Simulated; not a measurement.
# BSiNH₈O: molecular dynamics (part 1 of 3)

BSiNH₈O, computed with RKS B3LYP/6-31G*.

It belongs to a series of runs on one base structure; here: dynamics from the highest image of the converged band. Figures and captions count atoms from 1; the log counts them from 0 in places.

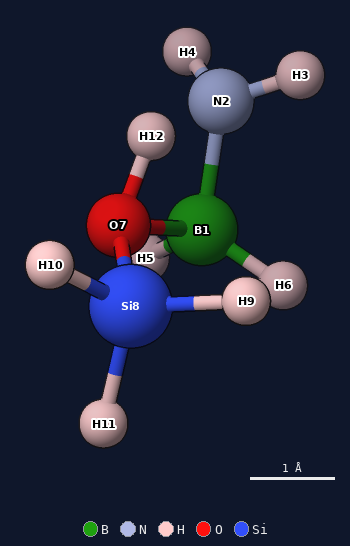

Figure 1. The structure as given in the input (ball-and-stick view, seen at an oblique angle; atoms are numbered from 1 in the order of the input). Bond lengths as drawn: B–H 1.20 Å, B–N 1.55 Å, B–O 1.68 Å, H–N 1.02 Å, H–O 1.14 Å, H–Si 1.48 to 1.49 Å and O–Si 1.68 Å.

## Input
```yaml
crystal:
  periodic: [false, false, false]
  atoms:
    - { symbol: B, position_ang: [0.109878, 0.339982, 0.307642] }
    - { symbol: "N", position_ang: [0.097669, -0.195685, 1.767304] }
    - { symbol: H, position_ang: [-0.539905, -0.958859, 1.972666] }
    - { symbol: H, position_ang: [0.999937, -0.381793, 2.194859] }
    - { symbol: H, position_ang: [1.199119, 0.524111, -0.158387] }
    - { symbol: H, position_ang: [-0.735637, -0.145799, -0.398809] }
    - { symbol: O, position_ang: [-0.453581, 1.815161, 0.871812] }
    - { symbol: Si, position_ang: [-1.806587, 2.639048, 0.301592] }
    - { symbol: H, position_ang: [-3.014939, 1.771055, 0.306828] }
    - { symbol: H, position_ang: [-2.043311, 3.804875, 1.190882] }
    - { symbol: H, position_ang: [-1.528985, 3.102321, -1.078374] }
    - { symbol: H, position_ang: [-0.394458, 1.137284, 1.786485] }
basis:
  gaussian: { orbitals: "6-31G*" }
hamiltonian:
  xc: b3lyp
md:
  timestep: 0.5
  n_steps: 160
  ensemble: nve
  temperature: 300.0
  initial_velocities: maxwell_boltzmann
  seed: 9731
```

Machine: 1 thread of Arm Neoverse V2, 24 GiB of memory available, shared host.

Run as:
```bash
dft run input.yaml --threads 1 --pin off --max-ram 2048MiB --backend cpu --events-out ev --progress --plain --runs-dir out
```

## The program's output
```
Engine: dft, aarch64-unknown-linux-gnu
Functional definition: B3LYP
  parameter a0 = 0.2
  parameter ax = 0.72
  parameter ac = 0.81
  exchange = (1 - a0 - ax)*slater_x + ax*b88_x + a0*exact_x
  correlation = (1 - ac)*vwn_rpa_c + ac*lyp_c
909 factors; integrals over basis functions are off by at most 6.3e-4 eV
mean field evaluation 1: about -12215.8552 eV, gradient 5.9e1 eV
mean field evaluation 2: about -12206.9901 eV, gradient 8.9e1 eV
mean field evaluation 4: about -12222.3370 eV, gradient 5.6e0 eV
mean field evaluation 8: about -12222.4127 eV, gradient 4.0e-2 eV
mean field -12222.41268022 eV, -449.1653813492 hartree, gradient 7.0e-6 eV, S^2 0.000000; 0 other end points of the search recorded, 0 dependent functions left out
the calculation of the forces begins
reference -12222.41293533 eV, -449.1653907243 hartree; 21, 21 occupied and 59, 59 virtual orbitals, 909 factors
md step     0: t =     0.00 fs  T =   300.0 K  F+E_penalty+E_count = -12222.41268022 eV  E_kin = 0.387780 eV  conserved = -12222.02490022 eV  (24 SCF iters)
these checks for a lower state are left out or cut short: starts, cluster_reference, orbital_swaps, neighbouring_geometries, increment
909 factors; integrals over basis functions are off by at most 6.3e-4 eV
mean field evaluation 16: about -12222.3791 eV, gradient 1.3e0 eV
mean field -12222.40255694 eV, -449.1650093254 hartree, gradient 5.7e-5 eV, S^2 0.000000; 0 other end points of the search recorded, 0 dependent functions left out
the calculation of the forces begins
reference -12222.40281269 eV, -449.1650187242 hartree; 21, 21 occupied and 59, 59 virtual orbitals, 909 factors
md step     1: t =     0.50 fs  T =   292.3 K  F+E_penalty+E_count = -12222.40255694 eV  E_kin = 0.377806 eV  conserved = -12222.02475124 eV  (26 SCF iters)
[... from here on the SCF iterations and repeated set-up lines of each step are left out, up to the last step ...]
md step     2: t =     1.00 fs  T =   271.7 K  F+E_penalty+E_count = -12222.37532724 eV  E_kin = 0.351204 eV  conserved = -12222.02412351 eV  (26 SCF iters)
md step     3: t =     1.50 fs  T =   245.9 K  F+E_penalty+E_count = -12222.34105987 eV  E_kin = 0.317807 eV  conserved = -12222.02325330 eV  (26 SCF iters)
md step     4: t =     2.00 fs  T =   224.9 K  F+E_penalty+E_count = -12222.31329099 eV  E_kin = 0.290705 eV  conserved = -12222.02258589 eV  (26 SCF iters)
md step     5: t =     2.50 fs  T =   216.5 K  F+E_penalty+E_count = -12222.30229775 eV  E_kin = 0.279819 eV  conserved = -12222.02247881 eV  (27 SCF iters)
md step     6: t =     3.00 fs  T =   222.0 K  F+E_penalty+E_count = -12222.30982278 eV  E_kin = 0.286913 eV  conserved = -12222.02291027 eV  (27 SCF iters)
md step     7: t =     3.50 fs  T =   236.6 K  F+E_penalty+E_count = -12222.32936026 eV  E_kin = 0.305842 eV  conserved = -12222.02351867 eV  (25 SCF iters)
md step     8: t =     4.00 fs  T =   253.4 K  F+E_penalty+E_count = -12222.35146891 eV  E_kin = 0.327551 eV  conserved = -12222.02391841 eV  (25 SCF iters)
md step     9: t =     4.50 fs  T =   267.5 K  F+E_penalty+E_count = -12222.36965093 eV  E_kin = 0.345708 eV  conserved = -12222.02394276 eV  (26 SCF iters)
md step    10: t =     5.00 fs  T =   278.1 K  F+E_penalty+E_count = -12222.38312415 eV  E_kin = 0.359467 eV  conserved = -12222.02365712 eV  (25 SCF iters)
md step    11: t =     5.50 fs  T =   288.4 K  F+E_penalty+E_count = -12222.39608067 eV  E_kin = 0.372838 eV  conserved = -12222.02324283 eV  (26 SCF iters)
md step    12: t =     6.00 fs  T =   303.4 K  F+E_penalty+E_count = -12222.41503236 eV  E_kin = 0.392136 eV  conserved = -12222.02289594 eV  (25 SCF iters)
md step    13: t =     6.50 fs  T =   327.3 K  F+E_penalty+E_count = -12222.44579783 eV  E_kin = 0.423014 eV  conserved = -12222.02278429 eV  (25 SCF iters)
md step    14: t =     7.00 fs  T =   362.0 K  F+E_penalty+E_count = -12222.49090710 eV  E_kin = 0.467877 eV  conserved = -12222.02302979 eV  (25 SCF iters)
md step    15: t =     7.50 fs  T =   405.5 K  F+E_penalty+E_count = -12222.54777824 eV  E_kin = 0.524103 eV  conserved = -12222.02367521 eV  (26 SCF iters)
md step    16: t =     8.00 fs  T =   451.5 K  F+E_penalty+E_count = -12222.60819940 eV  E_kin = 0.583591 eV  conserved = -12222.02460819 eV  (25 SCF iters)
md step    17: t =     8.50 fs  T =   491.0 K  F+E_penalty+E_count = -12222.66016505 eV  E_kin = 0.634681 eV  conserved = -12222.02548369 eV  (25 SCF iters)
md step    18: t =     9.00 fs  T =   516.2 K  F+E_penalty+E_count = -12222.69300375 eV  E_kin = 0.667225 eV  conserved = -12222.02577901 eV  (24 SCF iters)
md step    19: t =     9.50 fs  T =   525.7 K  F+E_penalty+E_count = -12222.70470382 eV  E_kin = 0.679562 eV  conserved = -12222.02514210 eV  (25 SCF iters)
md step    20: t =    10.00 fs  T =   528.0 K  F+E_penalty+E_count = -12222.70633739 eV  E_kin = 0.682453 eV  conserved = -12222.02388488 eV  (26 SCF iters)
md step    21: t =    10.50 fs  T =   537.1 K  F+E_penalty+E_count = -12222.71715295 eV  E_kin = 0.694215 eV  conserved = -12222.02293783 eV  (26 SCF iters)
md step    22: t =    11.00 fs  T =   563.6 K  F+E_penalty+E_count = -12222.75147166 eV  E_kin = 0.728460 eV  conserved = -12222.02301126 eV  (25 SCF iters)
md step    23: t =    11.50 fs  T =   607.1 K  F+E_penalty+E_count = -12222.80871366 eV  E_kin = 0.784762 eV  conserved = -12222.02395184 eV  (25 SCF iters)
md step    24: t =    12.00 fs  T =   657.6 K  F+E_penalty+E_count = -12222.87516239 eV  E_kin = 0.850063 eV  conserved = -12222.02509964 eV  (25 SCF iters)
md step    25: t =    12.50 fs  T =   701.9 K  F+E_penalty+E_count = -12222.93324235 eV  E_kin = 0.907330 eV  conserved = -12222.02591280 eV  (25 SCF iters)
md step    26: t =    13.00 fs  T =   730.1 K  F+E_penalty+E_count = -12222.96985109 eV  E_kin = 0.943699 eV  conserved = -12222.02615175 eV  (25 SCF iters)
md step    27: t =    13.50 fs  T =   738.6 K  F+E_penalty+E_count = -12222.98051178 eV  E_kin = 0.954698 eV  conserved = -12222.02581381 eV  (25 SCF iters)
md step    28: t =    14.00 fs  T =   730.9 K  F+E_penalty+E_count = -12222.96979461 eV  E_kin = 0.944731 eV  conserved = -12222.02506371 eV  (26 SCF iters)
md step    29: t =    14.50 fs  T =   715.5 K  F+E_penalty+E_count = -12222.94898188 eV  E_kin = 0.924830 eV  conserved = -12222.02415175 eV  (25 SCF iters)
md step    30: t =    15.00 fs  T =   703.2 K  F+E_penalty+E_count = -12222.93222784 eV  E_kin = 0.908901 eV  conserved = -12222.02332733 eV  (25 SCF iters)
md step    31: t =    15.50 fs  T =   703.8 K  F+E_penalty+E_count = -12222.93256269 eV  E_kin = 0.909772 eV  conserved = -12222.02279039 eV  (25 SCF iters)
md step    32: t =    16.00 fs  T =   724.1 K  F+E_penalty+E_count = -12222.95859037 eV  E_kin = 0.935908 eV  conserved = -12222.02268259 eV  (25 SCF iters)
md step    33: t =    16.50 fs  T =   765.2 K  F+E_penalty+E_count = -12223.01213083 eV  E_kin = 0.989039 eV  conserved = -12222.02309152 eV  (25 SCF iters)
md step    34: t =    17.00 fs  T =   822.2 K  F+E_penalty+E_count = -12223.08684385 eV  E_kin = 1.062808 eV  conserved = -12222.02403574 eV  (25 SCF iters)
md step    35: t =    17.50 fs  T =   884.1 K  F+E_penalty+E_count = -12223.16814082 eV  E_kin = 1.142736 eV  conserved = -12222.02540451 eV  (25 SCF iters)
md step    36: t =    18.00 fs  T =   934.9 K  F+E_penalty+E_count = -12223.23531616 eV  E_kin = 1.208464 eV  conserved = -12222.02685207 eV  (26 SCF iters)
md step    37: t =    18.50 fs  T =   959.0 K  F+E_penalty+E_count = -12223.26733753 eV  E_kin = 1.239602 eV  conserved = -12222.02773548 eV  (24 SCF iters)
md step    38: t =    19.00 fs  T =   948.0 K  F+E_penalty+E_count = -12223.25277247 eV  E_kin = 1.225442 eV  conserved = -12222.02733042 eV  (25 SCF iters)
md step    39: t =    19.50 fs  T =   908.6 K  F+E_penalty+E_count = -12223.19998842 eV  E_kin = 1.174470 eV  conserved = -12222.02551867 eV  (24 SCF iters)
md step    40: t =    20.00 fs  T =   862.0 K  F+E_penalty+E_count = -12223.13757302 eV  E_kin = 1.114164 eV  conserved = -12222.02340905 eV  (25 SCF iters)
md step    41: t =    20.50 fs  T =   831.4 K  F+E_penalty+E_count = -12223.09735655 eV  E_kin = 1.074724 eV  conserved = -12222.02263266 eV  (24 SCF iters)
md step    42: t =    21.00 fs  T =   825.8 K  F+E_penalty+E_count = -12223.09107151 eV  E_kin = 1.067480 eV  conserved = -12222.02359125 eV  (24 SCF iters)
md step    43: t =    21.50 fs  T =   835.0 K  F+E_penalty+E_count = -12223.10446713 eV  E_kin = 1.079320 eV  conserved = -12222.02514672 eV  (24 SCF iters)
md step    44: t =    22.00 fs  T =   841.0 K  F+E_penalty+E_count = -12223.11318304 eV  E_kin = 1.087060 eV  conserved = -12222.02612342 eV  (24 SCF iters)
md step    45: t =    22.50 fs  T =   831.0 K  F+E_penalty+E_count = -12223.10039561 eV  E_kin = 1.074162 eV  conserved = -12222.02623363 eV  (24 SCF iters)
md step    46: t =    23.00 fs  T =   802.0 K  F+E_penalty+E_count = -12223.06239043 eV  E_kin = 1.036653 eV  conserved = -12222.02573773 eV  (24 SCF iters)
md step    47: t =    23.50 fs  T =   758.6 K  F+E_penalty+E_count = -12223.00547145 eV  E_kin = 0.980528 eV  conserved = -12222.02494340 eV  (26 SCF iters)
md step    48: t =    24.00 fs  T =   709.6 K  F+E_penalty+E_count = -12222.94132470 eV  E_kin = 0.917258 eV  conserved = -12222.02406701 eV  (25 SCF iters)
md step    49: t =    24.50 fs  T =   665.4 K  F+E_penalty+E_count = -12222.88341888 eV  E_kin = 0.860148 eV  conserved = -12222.02327061 eV  (25 SCF iters)
md step    50: t =    25.00 fs  T =   635.6 K  F+E_penalty+E_count = -12222.84421363 eV  E_kin = 0.821516 eV  conserved = -12222.02269722 eV  (25 SCF iters)
md step    51: t =    25.50 fs  T =   626.8 K  F+E_penalty+E_count = -12222.83272369 eV  E_kin = 0.810247 eV  conserved = -12222.02247712 eV  (25 SCF iters)
md step    52: t =    26.00 fs  T =   641.8 K  F+E_penalty+E_count = -12222.85236847 eV  E_kin = 0.829651 eV  conserved = -12222.02271709 eV  (25 SCF iters)
md step    53: t =    26.50 fs  T =   677.6 K  F+E_penalty+E_count = -12222.89931425 eV  E_kin = 0.875845 eV  conserved = -12222.02346913 eV  (26 SCF iters)
md step    54: t =    27.00 fs  T =   725.0 K  F+E_penalty+E_count = -12222.96183464 eV  E_kin = 0.937168 eV  conserved = -12222.02466714 eV  (25 SCF iters)
md step    55: t =    27.50 fs  T =   770.3 K  F+E_penalty+E_count = -12223.02168932 eV  E_kin = 0.995660 eV  conserved = -12222.02602944 eV  (25 SCF iters)
md step    56: t =    28.00 fs  T =   798.3 K  F+E_penalty+E_count = -12223.05885383 eV  E_kin = 1.031845 eV  conserved = -12222.02700916 eV  (25 SCF iters)
md step    57: t =    28.50 fs  T =   799.2 K  F+E_penalty+E_count = -12223.05997069 eV  E_kin = 1.032989 eV  conserved = -12222.02698154 eV  (25 SCF iters)
md step    58: t =    29.00 fs  T =   774.8 K  F+E_penalty+E_count = -12223.02725597 eV  E_kin = 1.001467 eV  conserved = -12222.02578886 eV  (24 SCF iters)
md step    59: t =    29.50 fs  T =   739.4 K  F+E_penalty+E_count = -12222.97992375 eV  E_kin = 0.955726 eV  conserved = -12222.02419778 eV  (24 SCF iters)
md step    60: t =    30.00 fs  T =   711.0 K  F+E_penalty+E_count = -12222.94245560 eV  E_kin = 0.919075 eV  conserved = -12222.02338011 eV  (24 SCF iters)
md step    61: t =    30.50 fs  T =   699.3 K  F+E_penalty+E_count = -12222.92766873 eV  E_kin = 0.903957 eV  conserved = -12222.02371155 eV  (24 SCF iters)
md step    62: t =    31.00 fs  T =   701.2 K  F+E_penalty+E_count = -12222.93093281 eV  E_kin = 0.906352 eV  conserved = -12222.02458065 eV  (24 SCF iters)
md step    63: t =    31.50 fs  T =   706.4 K  F+E_penalty+E_count = -12222.93843367 eV  E_kin = 0.913121 eV  conserved = -12222.02531259 eV  (26 SCF iters)
md step    64: t =    32.00 fs  T =   705.4 K  F+E_penalty+E_count = -12222.93739032 eV  E_kin = 0.911739 eV  conserved = -12222.02565107 eV  (26 SCF iters)
md step    65: t =    32.50 fs  T =   692.6 K  F+E_penalty+E_count = -12222.92081992 eV  E_kin = 0.895261 eV  conserved = -12222.02555863 eV  (25 SCF iters)
md step    66: t =    33.00 fs  T =   668.1 K  F+E_penalty+E_count = -12222.88868115 eV  E_kin = 0.863614 eV  conserved = -12222.02506726 eV  (25 SCF iters)
md step    67: t =    33.50 fs  T =   636.9 K  F+E_penalty+E_count = -12222.84750150 eV  E_kin = 0.823200 eV  conserved = -12222.02430174 eV  (26 SCF iters)
md step    68: t =    34.00 fs  T =   607.3 K  F+E_penalty+E_count = -12222.80845093 eV  E_kin = 0.784985 eV  conserved = -12222.02346626 eV  (25 SCF iters)
md step    69: t =    34.50 fs  T =   589.0 K  F+E_penalty+E_count = -12222.78412810 eV  E_kin = 0.761349 eV  conserved = -12222.02277941 eV  (26 SCF iters)
md step    70: t =    35.00 fs  T =   590.0 K  F+E_penalty+E_count = -12222.78504710 eV  E_kin = 0.762625 eV  conserved = -12222.02242213 eV  (27 SCF iters)
md step    71: t =    35.50 fs  T =   614.4 K  F+E_penalty+E_count = -12222.81666774 eV  E_kin = 0.794149 eV  conserved = -12222.02251845 eV  (27 SCF iters)
md step    72: t =    36.00 fs  T =   660.9 K  F+E_penalty+E_count = -12222.87737451 eV  E_kin = 0.854252 eV  conserved = -12222.02312223 eV  (26 SCF iters)
md step    73: t =    36.50 fs  T =   722.2 K  F+E_penalty+E_count = -12222.95769604 eV  E_kin = 0.933514 eV  conserved = -12222.02418197 eV  (25 SCF iters)
md step    74: t =    37.00 fs  T =   785.9 K  F+E_penalty+E_count = -12223.04132320 eV  E_kin = 1.015844 eV  conserved = -12222.02547960 eV  (25 SCF iters)
md step    75: t =    37.50 fs  T =   837.2 K  F+E_penalty+E_count = -12223.10878455 eV  E_kin = 1.082200 eV  conserved = -12222.02658493 eV  (25 SCF iters)
md step    76: t =    38.00 fs  T =   864.3 K  F+E_penalty+E_count = -12223.14419942 eV  E_kin = 1.117245 eV  conserved = -12222.02695489 eV  (25 SCF iters)
md step    77: t =    38.50 fs  T =   864.1 K  F+E_penalty+E_count = -12223.14325271 eV  E_kin = 1.116956 eV  conserved = -12222.02629651 eV  (25 SCF iters)
md step    78: t =    39.00 fs  T =   844.7 K  F+E_penalty+E_count = -12223.11690697 eV  E_kin = 1.091905 eV  conserved = -12222.02500158 eV  (26 SCF iters)
md step    79: t =    39.50 fs  T =   820.9 K  F+E_penalty+E_count = -12223.08508693 eV  E_kin = 1.061074 eV  conserved = -12222.02401302 eV  (25 SCF iters)
md step    80: t =    40.00 fs  T =   803.8 K  F+E_penalty+E_count = -12223.06290305 eV  E_kin = 1.038954 eV  conserved = -12222.02394901 eV  (26 SCF iters)
md step    81: t =    40.50 fs  T =   794.6 K  F+E_penalty+E_count = -12223.05167917 eV  E_kin = 1.027136 eV  conserved = -12222.02454270 eV  (25 SCF iters)
md step    82: t =    41.00 fs  T =   787.0 K  F+E_penalty+E_count = -12223.04241564 eV  E_kin = 1.017268 eV  conserved = -12222.02514722 eV  (26 SCF iters)
md step    83: t =    41.50 fs  T =   773.4 K  F+E_penalty+E_count = -12223.02513013 eV  E_kin = 0.999718 eV  conserved = -12222.02541195 eV  (25 SCF iters)
md step    84: t =    42.00 fs  T =   749.8 K  F+E_penalty+E_count = -12222.99456959 eV  E_kin = 0.969236 eV  conserved = -12222.02533329 eV  (26 SCF iters)
md step    85: t =    42.50 fs  T =   716.3 K  F+E_penalty+E_count = -12222.95085338 eV  E_kin = 0.925844 eV  conserved = -12222.02500952 eV  (25 SCF iters)
md step    86: t =    43.00 fs  T =   675.9 K  F+E_penalty+E_count = -12222.89821720 eV  E_kin = 0.873691 eV  conserved = -12222.02452645 eV  (25 SCF iters)
md step    87: t =    43.50 fs  T =   634.2 K  F+E_penalty+E_count = -12222.84368734 eV  E_kin = 0.819719 eV  conserved = -12222.02396862 eV  (25 SCF iters)
md step    88: t =    44.00 fs  T =   597.4 K  F+E_penalty+E_count = -12222.79568098 eV  E_kin = 0.772237 eV  conserved = -12222.02344412 eV  (26 SCF iters)
md step    89: t =    44.50 fs  T =   571.8 K  F+E_penalty+E_count = -12222.76224436 eV  E_kin = 0.739168 eV  conserved = -12222.02307604 eV  (25 SCF iters)
md step    90: t =    45.00 fs  T =   561.7 K  F+E_penalty+E_count = -12222.74904649 eV  E_kin = 0.726064 eV  conserved = -12222.02298225 eV  (27 SCF iters)
md step    91: t =    45.50 fs  T =   568.0 K  F+E_penalty+E_count = -12222.75749088 eV  E_kin = 0.734243 eV  conserved = -12222.02324755 eV  (25 SCF iters)
md step    92: t =    46.00 fs  T =   587.6 K  F+E_penalty+E_count = -12222.78342244 eV  E_kin = 0.759535 eV  conserved = -12222.02388775 eV  (25 SCF iters)
md step    93: t =    46.50 fs  T =   612.9 K  F+E_penalty+E_count = -12222.81704038 eV  E_kin = 0.792247 eV  conserved = -12222.02479343 eV  (25 SCF iters)
```

Timing: the B3LYP/6-31G* dynamics run behind this (12 atoms in its input) took 8.2 min of wall time on one thread of Arm Neoverse V2. The machine was shared with other jobs. The program was a development build.
